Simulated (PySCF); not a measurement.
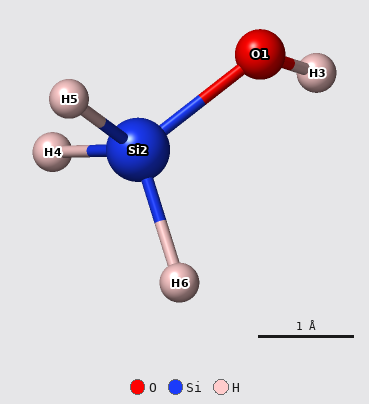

*The structure (ball-and-stick view, seen at a tilt; atoms are numbered from 1 in the order of the input).*

Bond lengths as drawn: H–O 0.96 Å, H–Si 1.48 to 1.49 Å and O–Si 1.65 Å.

**Single-point calculation, with input and output: SiH$_{4}$O**

System: SiH$_{4}$O, multiplicity 3, SMILES O[SiH3].
Method: CCSD(T)/STO-3G, UHF (PySCF 2.14.0).

The geometry is that of the parent species in another charge or spin state. The geometry comes from this level: PBE0-D4/def2-TZVP.

Output
```
PySCF version 2.14.0

[INPUT] num. atoms = 6
[INPUT] num. electrons = 26
[INPUT] charge = 0
[INPUT] spin (= nelec alpha-beta = 2S) = 2
[INPUT] symmetry False subgroup None
[INPUT] Mole.unit = angstrom
[INPUT] Symbol           X                Y                Z      unit          X                Y                Z       unit  Magmom
[INPUT]  1 O      0.636700000000  -1.030300000000   0.419000000000 AA    1.203188623511  -1.946984826139   0.791795246193 Bohr   0.0
[INPUT]  2 Si    -0.035700000000   0.346500000000  -0.187000000000 AA   -0.067463222647   0.654790102162  -0.353378785294 Bohr   0.0
[INPUT]  3 H      0.069100000000  -1.629200000000   0.904700000000 AA    0.130580075207  -3.078741802141   1.709635224894 Bohr   0.0
[INPUT]  4 H     -1.128300000000   0.045700000000  -1.152800000000 AA   -2.132177986347   0.086360483893  -2.178476276399 Bohr   0.0
[INPUT]  5 H      1.060500000000   1.064900000000  -0.875600000000 AA    2.004054555101   2.012369350049  -1.654644194669 Bohr   0.0
[INPUT]  6 H     -0.602300000000   1.202400000000   0.891700000000 AA   -1.138182044826   2.272206692177   1.685068785275 Bohr   0.0

nuclear repulsion = 64.7548918080957
number of shells = 12
number of NR pGTOs = 54
number of NR cGTOs = 18
basis = sto-3g
ecp = {}

******** <class 'pyscf.scf.uhf.UHF'> ********
method = UHF
initial guess = minao
damping factor = 0
level_shift factor = 0
DIIS = <class 'pyscf.scf.diis.CDIIS'>
diis_start_cycle = 1
diis_space = 8
diis_damp = 0
SCF conv_tol = 1e-10
SCF conv_tol_grad = None
SCF max_cycles = 50
direct_scf = True
direct_scf_tol = 1e-13
number electrons alpha = 14  beta = 12
Set gradient conv threshold to 1e-05
init E= -361.443905476607
  alpha nocc = 14  HOMO = 0.283449580309517  LUMO = 0.401512513560884
  beta  nocc = 12  HOMO = -0.367814394239635  LUMO = -0.34176750479243

WARN: HOMO 0.283449580309517 >= LUMO -0.34176750479243

cycle= 1 E= -361.177556495505  delta_E= 0.266  |g|= 0.374  |ddm|= 2.74
  alpha nocc = 14  HOMO = 0.18761107390341  LUMO = 0.604853251927919
  beta  nocc = 12  HOMO = -0.164383436185702  LUMO = 0.113715721468492

WARN: HOMO 0.18761107390341 >= LUMO 0.113715721468492

cycle= 2 E= -361.338021565461  delta_E= -0.16  |g|= 0.28  |ddm|= 1.11
  alpha nocc = 14  HOMO = 0.0963839399440723  LUMO = 0.565999843298062
  beta  nocc = 12  HOMO = -0.301129385545745  LUMO = 0.0797625368592729

WARN: HOMO 0.0963839399440723 >= LUMO 0.0797625368592729

cycle= 3 E= -361.397616370529  delta_E= -0.0596  |g|= 0.111  |ddm|= 0.502
  alpha nocc = 14  HOMO = 0.062200908640704  LUMO = 0.577641626419952
  beta  nocc = 12  HOMO = -0.35120399539182  LUMO = 0.184740596811485
  HOMO = 0.0622009086407  LUMO = 0.184740596811  gap/eV = 3.33447
cycle= 4 E= -361.42665495166  delta_E= -0.029  |g|= 0.0485  |ddm|= 0.474
  alpha nocc = 14  HOMO = 0.0575504198649691  LUMO = 0.580117842323094
  beta  nocc = 12  HOMO = -0.357133415712975  LUMO = 0.204686246216641
  HOMO = 0.057550419865  LUMO = 0.204686246217  gap/eV = 4.00377
cycle= 5 E= -361.435341435498  delta_E= -0.00869  |g|= 0.0218  |ddm|= 0.347
  alpha nocc = 14  HOMO = 0.0528275687901297  LUMO = 0.57622810107542
  beta  nocc = 12  HOMO = -0.367723527688514  LUMO = 0.215447086299433
  HOMO = 0.0528275687901  LUMO = 0.215447086299  gap/eV = 4.42510
cycle= 6 E= -361.437062812401  delta_E= -0.00172  |g|= 0.0125  |ddm|= 0.184
  alpha nocc = 14  HOMO = 0.0474908337349672  LUMO = 0.577205447672993
  beta  nocc = 12  HOMO = -0.3708308862582  LUMO = 0.224131747590131
  HOMO = 0.047490833735  LUMO = 0.22413174759  gap/eV = 4.80664
cycle= 7 E= -361.437621976819  delta_E= -0.000559  |g|= 0.00282  |ddm|= 0.171
  alpha nocc = 14  HOMO = 0.0503110579673421  LUMO = 0.576678986726767
  beta  nocc = 12  HOMO = -0.370803043061236  LUMO = 0.221139969132533
  HOMO = 0.0503110579673  LUMO = 0.221139969133  gap/eV = 4.64849
cycle= 8 E= -361.437637835133  delta_E= -1.59e-05  |g|= 0.00147  |ddm|= 0.0174
  alpha nocc = 14  HOMO = 0.0487336718380083  LUMO = 0.57639769124828
  beta  nocc = 12  HOMO = -0.371582087778526  LUMO = 0.223607965336617
  HOMO = 0.048733671838  LUMO = 0.223607965337  gap/eV = 4.75857
cycle= 9 E= -361.437646357598  delta_E= -8.52e-06  |g|= 0.00071  |ddm|= 0.019
  alpha nocc = 14  HOMO = 0.0493175868327498  LUMO = 0.576156331434457
  beta  nocc = 12  HOMO = -0.371638418911185  LUMO = 0.222992599440603
  HOMO = 0.0493175868327  LUMO = 0.222992599441  gap/eV = 4.72594
cycle= 10 E= -361.437648270811  delta_E= -1.91e-06  |g|= 0.000261  |ddm|= 0.00747
  alpha nocc = 14  HOMO = 0.0492488191227114  LUMO = 0.576098664367643
  beta  nocc = 12  HOMO = -0.371684019130518  LUMO = 0.223073260085615
  HOMO = 0.0492488191227  LUMO = 0.223073260086  gap/eV = 4.73000
cycle= 11 E= -361.437648612122  delta_E= -3.41e-07  |g|= 9.96e-05  |ddm|= 0.00388
  alpha nocc = 14  HOMO = 0.049214898252035  LUMO = 0.576074519910764
  beta  nocc = 12  HOMO = -0.371710691528717  LUMO = 0.22315058131334
  HOMO = 0.049214898252  LUMO = 0.223150581313  gap/eV = 4.73303
cycle= 12 E= -361.437648657433  delta_E= -4.53e-08  |g|= 3.35e-05  |ddm|= 0.0016
  alpha nocc = 14  HOMO = 0.04921652098145  LUMO = 0.576073725024278
  beta  nocc = 12  HOMO = -0.371701499372639  LUMO = 0.223162659058871
  HOMO = 0.0492165209815  LUMO = 0.223162659059  gap/eV = 4.73332
cycle= 13 E= -361.437648661471  delta_E= -4.04e-09  |g|= 1.27e-05  |ddm|= 0.000345
  alpha nocc = 14  HOMO = 0.0492153235135973  LUMO = 0.576069603314792
  beta  nocc = 12  HOMO = -0.371699487938577  LUMO = 0.223160534011362
  HOMO = 0.0492153235136  LUMO = 0.223160534011  gap/eV = 4.73329
cycle= 14 E= -361.437648662009  delta_E= -5.38e-10  |g|= 4.51e-06  |ddm|= 0.000128
  alpha nocc = 14  HOMO = 0.0492164872018167  LUMO = 0.576069233856825
  beta  nocc = 12  HOMO = -0.371697842315077  LUMO = 0.223160773928614
  HOMO = 0.0492164872018  LUMO = 0.223160773929  gap/eV = 4.73327
cycle= 15 E= -361.437648662071  delta_E= -6.13e-11  |g|= 1.59e-06  |ddm|= 3.24e-05
  alpha nocc = 14  HOMO = 0.0492163573161404  LUMO = 0.576069198273214
  beta  nocc = 12  HOMO = -0.371697700455133  LUMO = 0.223160698380446
  HOMO = 0.0492163573161  LUMO = 0.22316069838  gap/eV = 4.73327
Extra cycle  E= -361.437648662076  delta_E= -5.17e-12  |g|= 1.1e-06  |ddm|= 5.64e-06
converged SCF energy = -361.437648662076  <S^2> = 2.0027903  2S+1 = 3.0018596

******** <class 'pyscf.cc.uccsd.UCCSD'> ********
CC2 = 0
CCSD nocc = (np.int64(8), np.int64(6)), nmo = (12, 12)
frozen orbitals 6
max_cycle = 50
direct = 0
conv_tol = 1e-07
conv_tol_normt = 1e-06
diis_space = 6
diis_start_cycle = 0
diis_start_energy_diff = 1e+09
Init t2, MP2 energy = -0.0579781056138961
Init E_corr(UCCSD) = -0.0579781056154447
cycle = 1  E_corr(UCCSD) = -0.0761041653285028  dE = -0.0181260597  norm(t1,t2) = 0.0611591
cycle = 2  E_corr(UCCSD) = -0.0827827758403775  dE = -0.00667861051  norm(t1,t2) = 0.0275395
cycle = 3  E_corr(UCCSD) = -0.0877623404126601  dE = -0.00497956457  norm(t1,t2) = 0.0150652
cycle = 4  E_corr(UCCSD) = -0.087880544829556  dE = -0.000118204417  norm(t1,t2) = 0.00630424
cycle = 5  E_corr(UCCSD) = -0.0880237161436355  dE = -0.000143171314  norm(t1,t2) = 0.00296928
cycle = 6  E_corr(UCCSD) = -0.0880496149054233  dE = -2.58987618e-05  norm(t1,t2) = 0.00169365
cycle = 7  E_corr(UCCSD) = -0.0880392178983219  dE = 1.03970071e-05  norm(t1,t2) = 0.000989044
cycle = 8  E_corr(UCCSD) = -0.0880583096365076  dE = -1.90917382e-05  norm(t1,t2) = 0.000512499
cycle = 9  E_corr(UCCSD) = -0.088071385678901  dE = -1.30760424e-05  norm(t1,t2) = 0.000235148
cycle = 10  E_corr(UCCSD) = -0.0880688529613005  dE = 2.5327176e-06  norm(t1,t2) = 8.74619e-05
cycle = 11  E_corr(UCCSD) = -0.0880658655199752  dE = 2.98744133e-06  norm(t1,t2) = 3.91606e-05
cycle = 12  E_corr(UCCSD) = -0.0880653530437964  dE = 5.12476179e-07  norm(t1,t2) = 1.46137e-05
cycle = 13  E_corr(UCCSD) = -0.0880656509224614  dE = -2.97878665e-07  norm(t1,t2) = 6.50538e-06
cycle = 14  E_corr(UCCSD) = -0.088065812905865  dE = -1.61983404e-07  norm(t1,t2) = 2.5871e-06
cycle = 15  E_corr(UCCSD) = -0.0880658552298493  dE = -4.23239843e-08  norm(t1,t2) = 1.35588e-06
cycle = 16  E_corr(UCCSD) = -0.0880658332922862  dE = 2.19375632e-08  norm(t1,t2) = 8.97388e-07
```

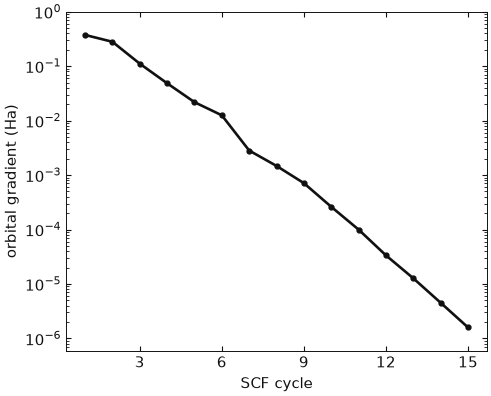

*Convergence of the self-consistent field: orbital gradient against the SCF cycle.*

The residual falls at every step.

```
UCCSD converged
E(UCCSD) = -361.5257144953682  E_corr = -0.08806583329228618
UCCSD(T) correction = -0.000971990480868464
E(CCSD(T)) = -361.526686486
```

The run was set up as follows.

The input (run.py)
```python
from pyscf import gto, cc

system = gto.M(
    atom='''
O      0.636700    -1.030300     0.419000
Si    -0.035700     0.346500    -0.187000
H      0.069100    -1.629200     0.904700
H     -1.128300     0.045700    -1.152800
H      1.060500     1.064900    -0.875600
H     -0.602300     1.202400     0.891700
''',
    spin=2,
    max_memory=1860,
    verbose=4,
    basis='sto-3g',
)

mf = system.UHF()
mf.conv_tol = 1e-10
mf.kernel()
if not mf.converged:
    mf = mf.newton().run(mf.mo_coeff, mf.mo_occ)

mycc = cc.CCSD(mf, frozen=6)
mycc.kernel()
e_t = mycc.ccsd_t()
energy = mycc.e_tot + e_t
print('E(%s) = %.9f' % ('CCSD(T)', energy))
```

Command:
```bash
OMP_NUM_THREADS=1 python run.py
```

Results in brief

```csv
quantity,value
outcome,converged
total energy,−361.526686 hartree
SCF energy,−361.437649 hartree
correlation energy,−0.089038 hartree
(T) correction,−0.000972 hartree
basis functions,18
T1 diagnostic,0.013
⟨S²⟩,2.003
hardware,"1 thread of Intel Xeon @ 2.50GHz (Skylake/Cascade Lake), 16 GiB of memory available, shared host"
wall time,1.5 s
peak memory,0.12 GiB
```

Remarks

Also noted for this run: the logged alpha LUMO, the gap or both are in doubt.
